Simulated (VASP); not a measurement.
# Bands of 1T-HfTe₂ monolayer along high-symmetry lines

1T-HfTe₂ monolayer, a = 3.911 Å in the plane. The plot shows bands computed with PBE and spin–orbit coupling in VASP (a plane-wave cutoff of 350 eV and 9 × 9 × 1 k-points). Dots are the computed points. Zero is the Fermi level.

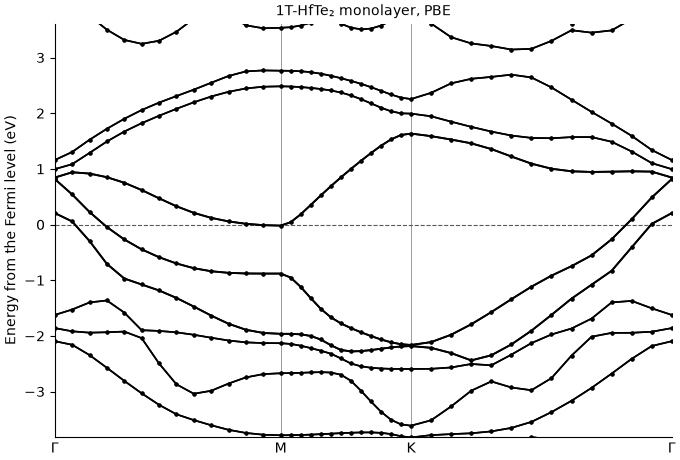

There is no gap: three bands pass through the Fermi level on the path, each holding both spins. The lowest of them runs from −2.44 eV between K and Γ (about 23 % of the way from K) to 0.21 eV at Γ. Another, higher up, runs from −2.16 eV at K to 0.82 eV at Γ.

Measured cost: 2.2 min on 4 MPI ranks of AMD EPYC 7R43 (Zen 3), shared host (VASP, SCF and bands, PBE+D3(BJ), spin-orbit, HfTe2, 3 atoms, k-mesh 9×9×1, cutoff 350 eV).
